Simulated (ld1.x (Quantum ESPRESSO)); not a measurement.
# A TM potential for Cl, from input to tests

Task: generate the file, and judge it by its errors in other configurations, its logarithmic derivatives, its ghosts and its cutoff.

Program: ld1.x (Quantum ESPRESSO) 7.5. Reference atom: PBE, scalar-relativistic, spherical and spin-unpolarised. All values are calculated.

### 1 The design

Typed settings, in words:

```json
{
 "element": "chlorine (Cl, Z = 17)",
 "type": "norm-conserving Troullier–Martins (Kleinman–Bylander form)",
 "frozen core": "[Ne]",
 "valence charge": "7",
 "reference configuration": "3s1.5 3p5.5",
 "partial waves": "3s (bound): rc 0.95 bohr; 3d channel at 0.3 Ry: rc 1.10 bohr; 3p (bound): rc 1.45 bohr",
 "local potential": "the p channel",
 "core correction": "Bessel-smoothed model core inside 0.90 bohr"
}
```

### 2 Generating the potential

The input, Cl.in:

```
 &input
   title='Cl', zed=17., rel=1, dft='PBE', iswitch=3,
   config='[Ne] 3s1.5 3p5.5 3d-2',
   nld=3, rlderiv=1.60, eminld=-4.0, emaxld=5.0, deld=0.02
 /
 &inputp
   pseudotype=2, tm=.true., lloc=1,
   nlcc=.true., new_core_ps=.true., rcore=0.90,
   file_pseudopw='Cl.UPF', file_wfcaegen='ae.wfc', file_wfcncgen='nc.wfc', file_beta='beta', file_chi='chi'
 /
3
3S  1  0   1.50   0.00  0.95  0.95  0.0
3D  3  2  -2.00   0.30  1.10  1.10  0.0
3P  2  1   5.50   0.00  1.45  1.45  0.0
 &test
   configts(1)='3s1.5 3p5.5'
 /
```

On the command line:

```
ld1.x < Cl.in > Cl.out
```

Output in Cl.out (without the banner and most projector matrices):

```text
     Program LD1 v.7.5
     --------------------------- All-electron run ----------------------------

     Cl
     scalar relativistic calculation

     atomic number is 17.00
     dft =PBE   lsd =0 sic =0 latt =0  beta=0.20 tr2=1.0E-14
     Exchange-correlation= PBE
                           (   1   4   3   4   0   0   0)
     mesh =1157 r(mesh) = 101.16842 a.u. xmin = -7.00 dx = 0.01250
     1 Ry =  13.60569312 eV, c = 137.03599908

     n l     nl                  e(Ry)          e(Ha)          e(eV)
     1 0     1S 1( 2.00)      -202.2688      -101.1344     -2752.0073
     2 0     2S 1( 2.00)       -18.6237        -9.3118      -253.3881
     2 1     2P 1( 6.00)       -14.1347        -7.0673      -192.3123
     3 0     3S 1( 1.50)        -1.5453        -0.7727       -21.0251
     3 1     3P 1( 5.50)        -0.6520        -0.3260        -8.8713

     final scf error:  8.0E-15 reached in  29 iterations

     Etot =    -922.422609 Ry,    -461.211305 Ha,  -12550.198949 eV

     Ekin =     926.565463 Ry,     463.282731 Ha,   12606.565343 eV
     Encl =   -2199.237706 Ry,   -1099.618853 Ha,  -29922.153338 eV
     Eh   =     406.341285 Ry,     203.170642 Ha,    5528.554821 eV
     Exc  =     -56.091650 Ry,     -28.045825 Ha,    -763.165776 eV

     normalization and overlap integrals

     s(1S/1S) =  1.000000  <r> =   0.0910  <r2> =    0.0111  r(max) =   0.0596
     s(2S/2S) =  1.000000  <r> =   0.4441  <r2> =    0.2344  r(max) =   0.3603
     s(2P/2P) =  1.000000  <r> =   0.4069  <r2> =    0.2063  r(max) =   0.3025
     s(3S/3S) =  1.000000  <r> =   1.5307  <r2> =    2.7266  r(max) =   1.2735
     s(3P/3P) =  1.000000  <r> =   1.8304  <r2> =    4.0388  r(max) =   1.4252

     ------------------------ End of All-electron run ------------------------

     --------------------- Generating NC pseudopotential ---------------------

      Generating local pot.: lloc=1, matching radius rcloc =   1.4500

      Computing core charge for nlcc:

       r > 0.91 : true rho core
      Core charge pseudized with two Bessel functions
      Integrated core pseudo-charge :   3.62

      Wfc   3S  rcut= 0.943  Using Troullier-Martins method

      Wfc   3D  rcut= 1.096  Using Troullier-Martins method

     ------------------- End of pseudopotential generation -------------------

     [... the all-electron block is printed once more ...]


     Computing logarithmic derivative in   1.60489
     Computing logarithmic derivative in   1.60489
     Computing the partial wave expansion
     R is outside the sphere for l=    0 j= 0.00
       no projector for channel:   1
     R is outside the sphere for l=    2 j= 0.00

     ---------------------- Testing the pseudopotential ----------------------

     Cl
     scalar relativistic calculation

     atomic number is 17.00   valence charge is  7.00
     dft =PBE   lsd =0 sic =0 latt =0  beta=0.20 tr2=1.0E-14
     mesh =1157 r(mesh) = 101.16842 xmin = -7.00 dx = 0.01250

     n l     nl             e AE (Ry)        e PS (Ry)    De AE-PS (Ry)
     1 0     3S   1( 1.50)       -1.54532       -1.54530       -0.00002
     2 1     3P   1( 5.50)       -0.65203       -0.65203        0.00000

     eps = 7.2E-15  iter =  7

     Etot =    -922.422609 Ry,    -461.211305 Ha,  -12550.198949 eV
     Etotps =   -36.973709 Ry,     -18.486855 Ha,    -503.052945 eV

     Ekin =      11.460354 Ry,       5.730177 Ha,     155.926066 eV
     Encl =     -60.471882 Ry,     -30.235941 Ha,    -822.761875 eV
     Ehrt =      25.134417 Ry,      12.567209 Ha,     341.971166 eV
     Ecxc =     -13.529315 Ry,      -6.764658 Ha,    -184.075713 eV
     (Ecc =      -7.436617 Ry,      -3.718309 Ha,    -101.180334 eV)
     Epseu=       0.432717 Ry,       0.216358 Ha,       5.887411 eV

     ---------------------- End of pseudopotential test ----------------------
```

Wall time 1.1 s (1 thread of Neoverse-V1, shared host). (Generation and the later configuration tests together.)

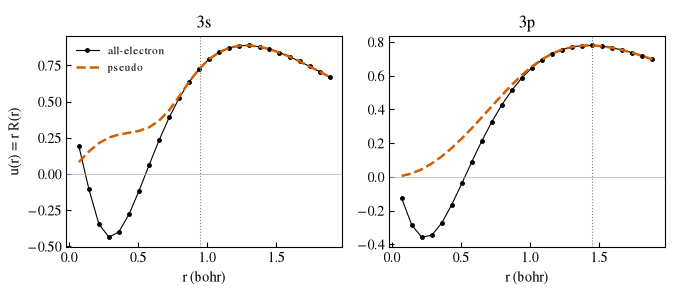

All-electron and pseudo partial waves (3s, 3p), with the matching radii dotted. The curves join 26 sampled radii.

### 3 Configuration tests

The input, Cl.test.in:

```
 &input
   title='Cl', zed=17., rel=1, dft='PBE', iswitch=2,
   config='[Ne] 3s1.5 3p5.5 3d-2'
 /
 &test
   file_pseudo='Cl.UPF', nconf=8,
   configts(1)='3s1.5 3p5.5',
   configts(2)='3s2 3p5',
   configts(3)='3s2 3p4',
   configts(4)='3s2 3p3',
   configts(5)='3s1 3p5',
   configts(6)='3s2 3p5.3',
   configts(7)='3s2 3p4.5',
   configts(8)='3s2 3p1'
 /
```

On the command line:

```
ld1.x < Cl.test.in > Cl.test.out
```

Cl.test.out, the pseudopotential blocks:

```text
     ---------------------- Testing the pseudopotential ----------------------

     Cl
     scalar relativistic calculation

     atomic number is 17.00   valence charge is  7.00
     dft =PBE   lsd =0 sic =0 latt =0  beta=0.20 tr2=1.0E-14
     mesh =1157 r(mesh) = 101.16842 xmin = -7.00 dx = 0.01250

     n l     nl             e AE (Ry)        e PS (Ry)    De AE-PS (Ry)
     1 0     3S   1( 1.50)       -1.54532       -1.54530       -0.00002
     2 1     3P   1( 5.50)       -0.65203       -0.65203        0.00000

     eps = 6.1E-15  iter =  7

     Etot =    -922.422609 Ry,    -461.211305 Ha,  -12550.198951 eV
     Etotps =   -36.973709 Ry,     -18.486855 Ha,    -503.052943 eV

     Ekin =      11.460355 Ry,       5.730177 Ha,     155.926068 eV
     Encl =     -60.471882 Ry,     -30.235941 Ha,    -822.761875 eV
     Ehrt =      25.134417 Ry,      12.567209 Ha,     341.971166 eV
     Ecxc =     -13.529315 Ry,      -6.764658 Ha,    -184.075713 eV
     (Ecc =      -7.436617 Ry,      -3.718309 Ha,    -101.180334 eV)
     Epseu=       0.432717 Ry,       0.216358 Ha,       5.887412 eV

     ---------------------- End of pseudopotential test ----------------------

     ---------------------- Testing the pseudopotential ----------------------

     Cl
     [...]
     n l     nl             e AE (Ry)        e PS (Ry)    De AE-PS (Ry)
     1 0     3S   1( 2.00)       -1.52083       -1.52061       -0.00022
     2 1     3P   1( 5.00)       -0.63174       -0.63184        0.00011

     eps = 7.1E-15  iter = 11

     Etot =    -922.868208 Ry,    -461.434104 Ha,  -12556.261628 eV
     Etotps =   -37.419227 Ry,     -18.709613 Ha,    -509.114516 eV
     dEtot_ae =      -0.445599 Ry
     dEtot_ps =      -0.445517 Ry,   Delta E=      -0.000081 Ry

     [...]
     ---------------------- End of pseudopotential test ----------------------

     ---------------------- Testing the pseudopotential ----------------------

     Cl
     [...]
     n l     nl             e AE (Ry)        e PS (Ry)    De AE-PS (Ry)
     1 0     3S   1( 2.00)       -2.35887       -2.35766       -0.00121
     2 1     3P   1( 4.00)       -1.42777       -1.42709       -0.00068

     eps = 7.0E-15  iter = 11

     Etot =    -921.848393 Ry,    -460.924196 Ha,  -12542.386341 eV
     Etotps =   -36.399526 Ry,     -18.199763 Ha,    -495.240779 eV
     dEtot_ae =       0.574216 Ry
     dEtot_ps =       0.574183 Ry,   Delta E=       0.000033 Ry

     [...]
     ---------------------- End of pseudopotential test ----------------------

     ---------------------- Testing the pseudopotential ----------------------

     Cl
     [...]
     n l     nl             e AE (Ry)        e PS (Ry)    De AE-PS (Ry)
     1 0     3S   1( 2.00)       -3.30131       -3.29786       -0.00345
     2 1     3P   1( 3.00)       -2.32879       -2.32588       -0.00290

     eps = 2.3E-16  iter =  9

     Etot =    -919.978069 Ry,    -459.989035 Ha,  -12516.939290 eV
     Etotps =   -34.530701 Ry,     -17.265351 Ha,    -469.814126 eV
     dEtot_ae =       2.444540 Ry
     dEtot_ps =       2.443008 Ry,   Delta E=       0.001532 Ry

     [...]
     ---------------------- End of pseudopotential test ----------------------

     ---------------------- Testing the pseudopotential ----------------------

     Cl
     [...]
     n l     nl             e AE (Ry)        e PS (Ry)    De AE-PS (Ry)
     1 0     3S   1( 1.00)       -2.40591       -2.40539       -0.00053
     2 1     3P   1( 5.00)       -1.46886       -1.46811       -0.00075

     eps = 1.3E-15  iter =  9

     Etot =    -920.914288 Ry,    -460.457144 Ha,  -12529.677196 eV
     Etotps =   -35.465568 Ry,     -17.732784 Ha,    -482.533631 eV
     dEtot_ae =       1.508321 Ry
     dEtot_ps =       1.508142 Ry,   Delta E=       0.000180 Ry

     [...]
     ---------------------- End of pseudopotential test ----------------------

     ---------------------- Testing the pseudopotential ----------------------

     Cl
     [...]
     n l     nl             e AE (Ry)        e PS (Ry)    De AE-PS (Ry)
     1 0     3S   1( 2.00)       -1.29508       -1.29498       -0.00009
     2 1     3P   1( 5.30)       -0.41816       -0.41833        0.00017

     eps = 9.9E-15  iter = 17

     Etot =    -923.025344 Ry,    -461.512672 Ha,  -12558.399577 eV
     Etotps =   -37.576421 Ry,     -18.788211 Ha,    -511.253254 eV
     dEtot_ae =      -0.602735 Ry
     dEtot_ps =      -0.602712 Ry,   Delta E=      -0.000023 Ry

     [...]
     ---------------------- End of pseudopotential test ----------------------

     ---------------------- Testing the pseudopotential ----------------------

     Cl
     [...]
     n l     nl             e AE (Ry)        e PS (Ry)    De AE-PS (Ry)
     1 0     3S   1( 2.00)       -1.92498       -1.92438       -0.00059
     2 1     3P   1( 4.50)       -1.01498       -1.01483       -0.00015

     eps = 9.6E-16  iter =  9

     Etot =    -922.457888 Ry,    -461.228944 Ha,  -12550.678939 eV
     Etotps =   -37.008874 Ry,     -18.504437 Ha,    -503.531377 eV
     dEtot_ae =      -0.035279 Ry
     dEtot_ps =      -0.035164 Ry,   Delta E=      -0.000114 Ry

     [...]
     ---------------------- End of pseudopotential test ----------------------

     ---------------------- Testing the pseudopotential ----------------------

     Cl
     [...]
     n l     nl             e AE (Ry)        e PS (Ry)    De AE-PS (Ry)
     1 0     3S   1( 2.00)       -5.42254       -5.40928       -0.01326  !
     2 1     3P   1( 1.00)       -4.37518       -4.36065       -0.01453  !

     eps = 7.0E-15  iter =  8

     Etot =    -913.322754 Ry,    -456.661377 Ha,  -12426.389116 eV
     Etotps =   -27.890449 Ry,     -13.945225 Ha,    -379.468896 eV
     dEtot_ae =       9.099855 Ry
     dEtot_ps =       9.083260 Ry,   Delta E=       0.016595 Ry

     [...]
     ---------------------- End of pseudopotential test ----------------------
```

The tests as a table, with energies relative to 3s1.5 3p5.5.

| valence configuration | charge | ΔE all-electron (eV) | error AE − PS (meV) |
| --- | --- | --- | --- |
| 3s2 3p5 | 0 | -6.063 | -1.1 |
| 3s2 3p4 | +1 | 7.813 | +0.4 |
| 3s2 3p3 | +2 | 33.260 | +21 |
| 3s1 3p5 | +1 | 20.522 | +2.4 |
| 3s2 3p5.3 | -0.3 | -8.201 | -0.3 |
| 3s2 3p4.5 | +0.5 | -0.480 | -1.6 |
| 3s2 3p1 | +4 | 123.810 | +226 |

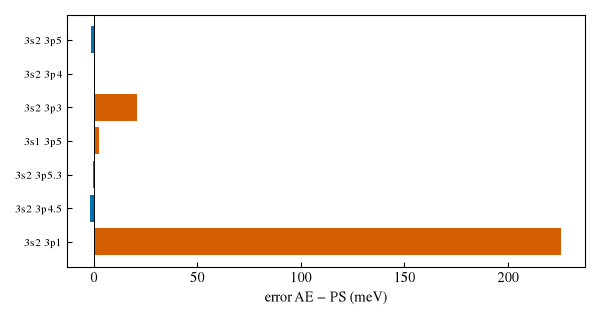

Error of the potential in each test configuration.

### 4 Does it scatter like the atom?

Taken from the files of the generation run. The phase is arctan(r·u′/u) with u = r·R, unwrapped, with energies in Ry. A pole is an energy at which the radial function vanishes at the test radius. The pseudo phase is shifted by a multiple of π to meet the all-electron one at the reference energy. Levels narrower than the energy grid can be missing from the poles. The last column is the largest difference on the grid between −1 and +1 Ry.

| channel | radius (bohr) | reference (Ry) | poles AE | poles PS | window around the reference with phases within 0.05 rad (Ry) | largest difference near zero (rad) |
| --- | --- | --- | --- | --- | --- | --- |
| s | 1.60 | -1.55 | 2.12 | 1.95 | below 4.7 | 0.006 |
| p | 1.60 | -0.65 | 3.42 | 3.31 | the whole range | 0.003 |
| d | 1.60 | 0.30 | 4.47 | 4.61 | the whole range | 0.001 |

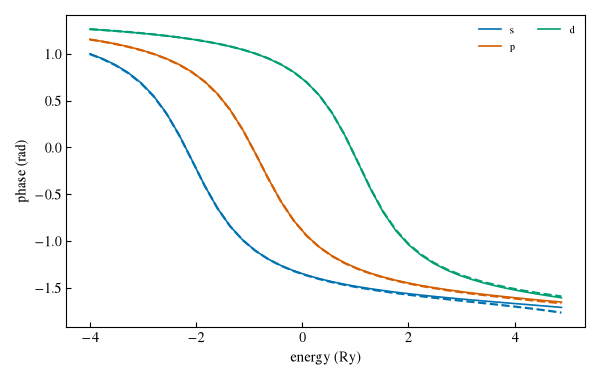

Phases by channel: all-electron solid, pseudo dashed.

### 5 Plane-wave convergence, by spherical Bessel functions

A separate test, outside the generator: the pseudo-atom's Hamiltonian at the reference potential is diagonalised in spherical Bessel functions j_l(qr) that vanish at 20 bohr, with q² up to the cutoff.

All-electron valence levels (Ry): 3s -1.5453, 3p -0.6520. The lowest levels of each channel (Ry) by cutoff; the last column sums, over occupied levels, occupation times the distance from the level at 400 Ry. A positive value at high cutoff is not a bound level.

```
cutoff (Ry)     s #1    d #1     p #1    f #1  Σ f·Δε (mRy)
          8  -1.1426  0.0749  -0.5914  0.1193         937.3
         15  -1.2790  0.0748  -0.6489  0.1193         416.9
         25  -1.3092  0.0747  -0.6499  0.1193         365.8
         40  -1.3734  0.0747  -0.6518  0.1193         258.9
         55  -1.4735  0.0746  -0.6520  0.1193         107.8
         80  -1.5342  0.0746  -0.6520  0.1193          16.5
         90  -1.5390  0.0746  -0.6521  0.1193           9.3
        110  -1.5395  0.0746  -0.6521  0.1193           8.5
        160  -1.5438  0.0746  -0.6521  0.1193           2.1
        230  -1.5445  0.0746  -0.6521  0.1193           1.1
        260  -1.5448  0.0746  -0.6521  0.1193           0.6
        350  -1.5451  0.0746  -0.6521  0.1193           0.2
        400  -1.5452  0.0746  -0.6521  0.1193           0.0
```

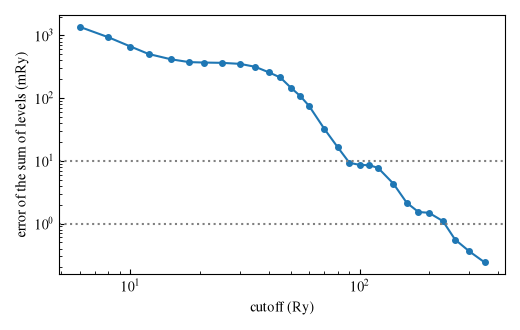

Occupation-weighted error of the valence levels against the cutoff; the dotted lines mark 10 and 1 mRy.

The sum stays within 10 mRy from 90 Ry and within 1 mRy from 260 Ry. The sum leaves out empty levels, which can need more. Ghost test: no level below the all-electron spectrum of its channel (s, d, p, f tested).

### 6 Results

| quantity | value |
| --- | --- |
| cutoffs for 10 and 1 mRy, occupied levels | 90 Ry and 260 Ry |
| bound ghosts | none found |
| largest test error (AE − PS) | +226 meV, for 3s2 3p1 |
| largest phase difference near zero energy, channels read | 0.006 rad |

What this shows: By total energies transferability is fair for so large an energy: the largest error is 226 meV on 123.8 eV, for 3s2 3p1. That test lies far up in energy; among those under 40 eV, nearer to bonding, the largest error is 21 meV. It counts as hard, with 90 Ry needed at the looser tolerance. The tighter tolerance needs 260 Ry, and converged work needs a cutoff nearer that. The slowest occupied level is 3s: taken alone it needs 200 Ry to come within 1 mRy, against 35 Ry for 3p. It is free of bound ghosts as far as tested. Near zero energy the phases of the channels with partial waves agree within 0.006 rad.
